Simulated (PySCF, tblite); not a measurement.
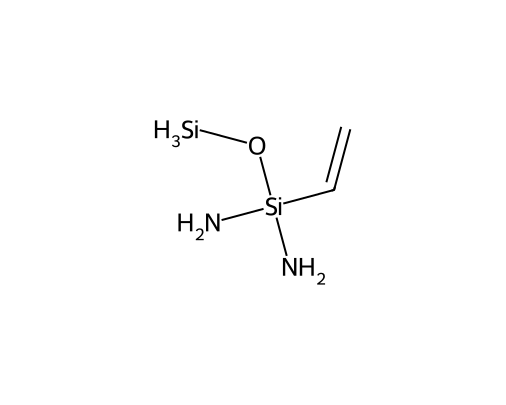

2D structure.

**Transcribe the drawing into SMILES.**

C=C[Si](N)(N)O[SiH3]

**Give the formula, hydrogens included.**

C2H10N2OSi2.

**An optimisation with GFN2-xTB gave a structure of which point group?**

C1. Other conformers may differ.

The parts below concern this one geometry. Atoms keep their numbers from picture to picture. Computed geometry: GFN2-xTB optimisation. A GFN2-xTB frequency run at this geometry shows a minimum.

### Shape

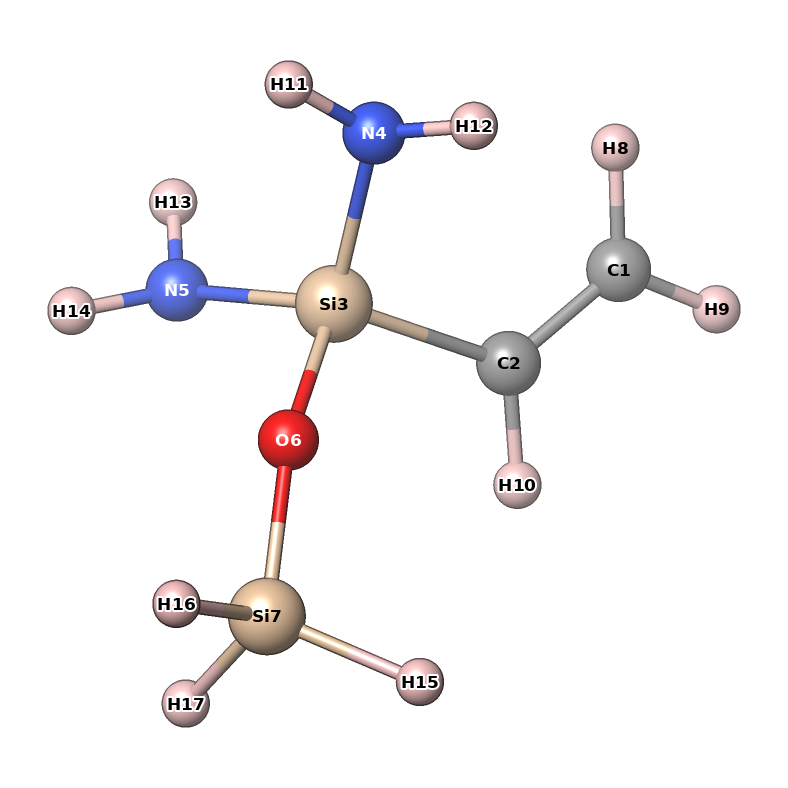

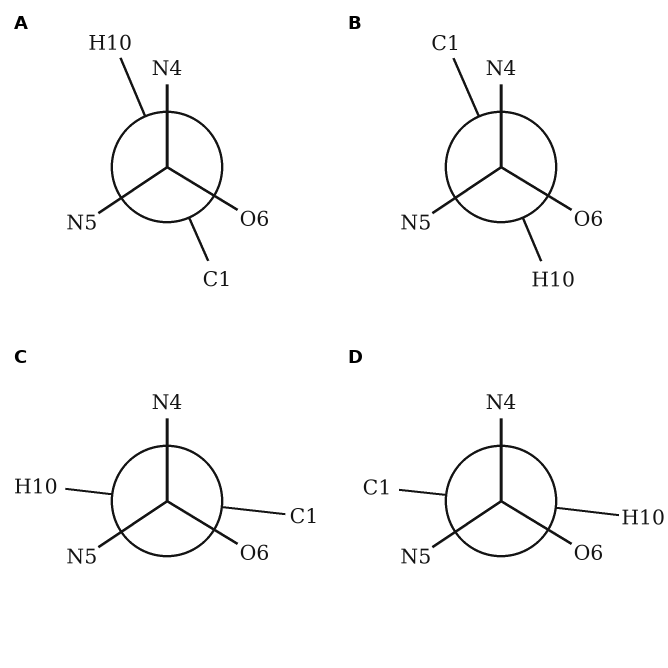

Atoms fade into the background with distance from the viewer. Bonds that would overlap in a projection are set slightly apart. A GFN2-xTB frequency run at this geometry shows a minimum.

**Which Newman projection shows the view along Si3–C2, with Si3 in front?**

B. The torsion angle O6–Si3–C2–C1 is −145°, anticlinal.

### Charges

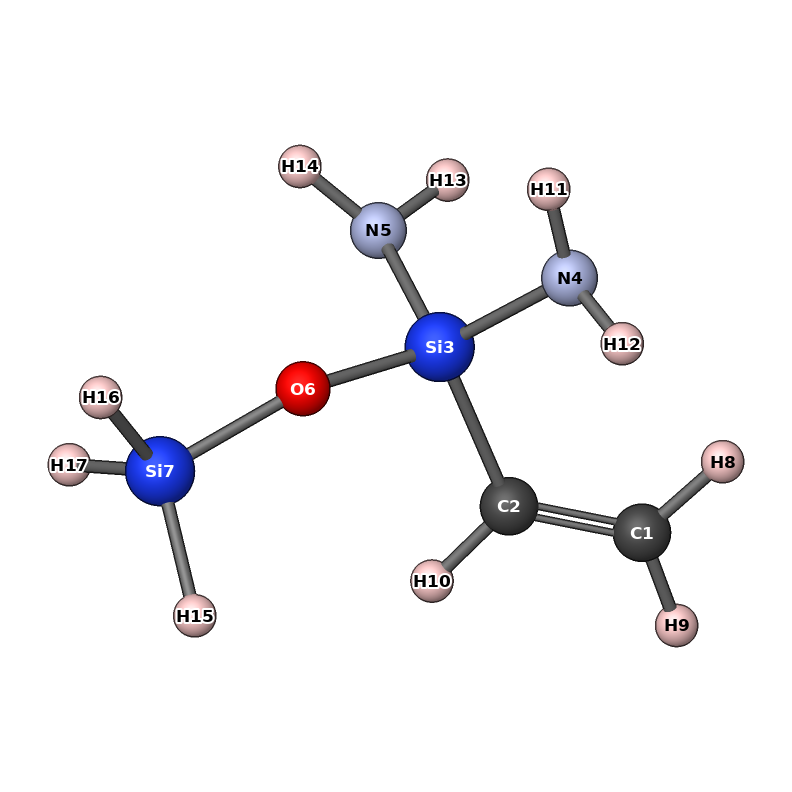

The questions are on Mulliken charges. A GFN2-xTB frequency run at this geometry shows a minimum. Level of theory: PBE0/pcSseg-1, gas phase (PySCF 2.14.0).

**Which atom carries the highest charge (most positive or least negative)?**

Si3 (1.23 e).

**And the lowest?**

O6 (−0.73 e).

List the Mulliken charges.

```tsv
atom	value (e)
C1	−0.16
C2	−0.52
Si3	1.23
N4	−0.63
N5	−0.62
O6	−0.73
Si7	0.72
H8	0.11
H9	0.11
H10	0.13
H11	0.19
H12	0.19
H13	0.19
H14	0.19
H15	−0.13
H16	−0.13
H17	−0.12
```

### Excitation

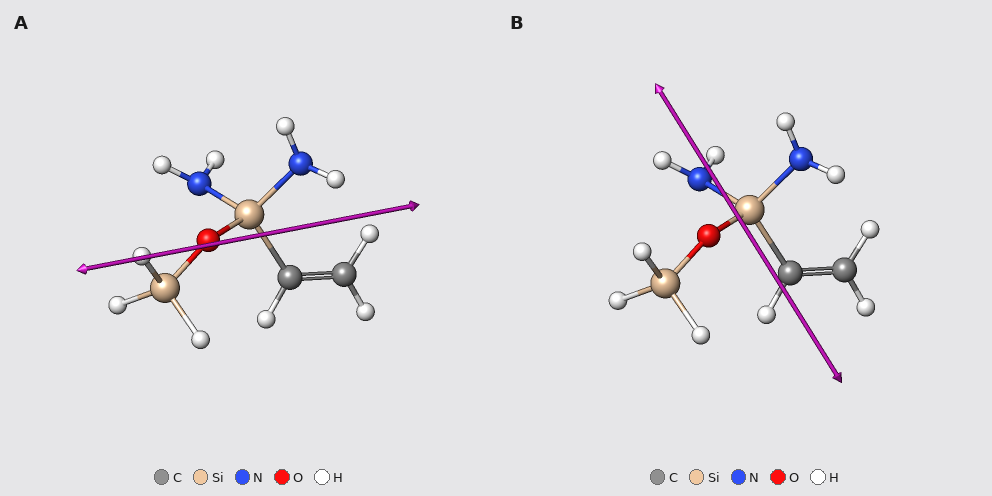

The double arrows show the directions of two transition dipoles from the ground state (lengths mean nothing). A GFN2-xTB frequency run at this geometry shows a minimum. Method: TDDFT ωB97X-D/def2-SVPD, vertical, gas phase, core orbitals frozen in the response (PySCF 2.14.0).

**One belongs to singlet state 1 and one to singlet state 5. Which is which?**

A: state 5, 7.33 eV (169 nm), oscillator strength 0.100, of mixed character, with the largest part HOMO−1 → LUMO (weight 0.43).
B: state 1, 6.55 eV (189 nm), oscillator strength 0.019, of mixed character, with the largest part HOMO → LUMO (weight 0.29).

### Polarisability

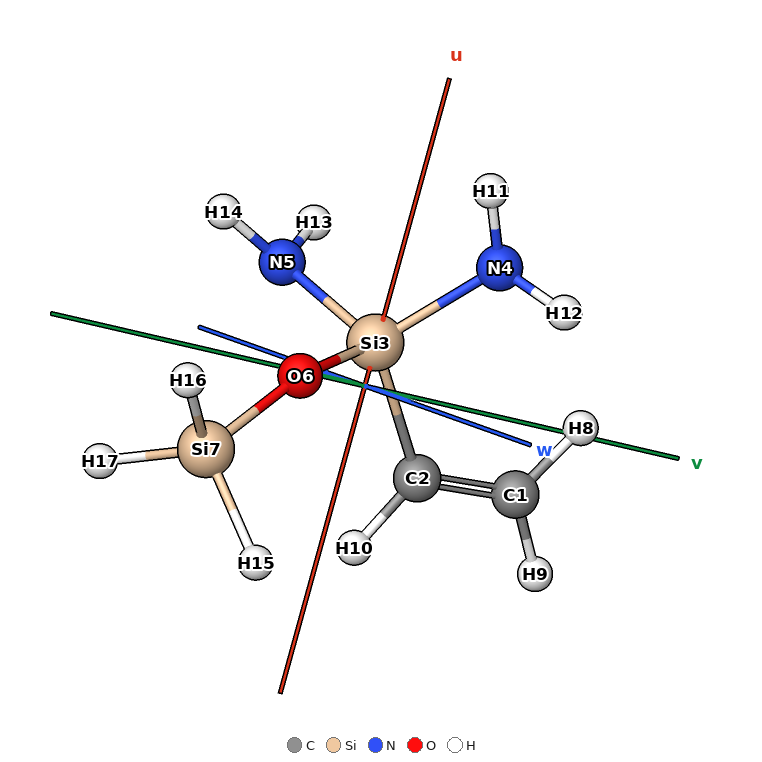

The lines u, v and w are the principal axes of the static dipole polarisability. A GFN2-xTB frequency run at this geometry shows a minimum. Method: ωB97X-D/def2-SVPD (PySCF 2.14.0).

**Along which axis is the molecule most polarisable, and along which least?**

Most along v (nearly parallel to the C1–C2 bond), least along w.

**Give the three principal values.**

u 87.9, v 106.2, w 81.8 bohr³; mean 92.0, anisotropy 22.0 bohr³.

Mulliken values depend strongly on the basis set and can even reverse the polarity of a bond. The geometry is semi-empirical. Around Si such bond lengths and angles can be off by a tenth of an ångström or more and by several degrees, and values that hang on the shape move with them.

Wall times with 17 atoms in the input: PBE0/pcSseg-1 NMR shielding in PySCF, 67 s; TDDFT wB97X-D/def2-SVPD in PySCF, 1.7 min. They ran on one thread of Arm Neoverse N1. This isn't a like-for-like benchmark. The hosts were shared with other jobs.
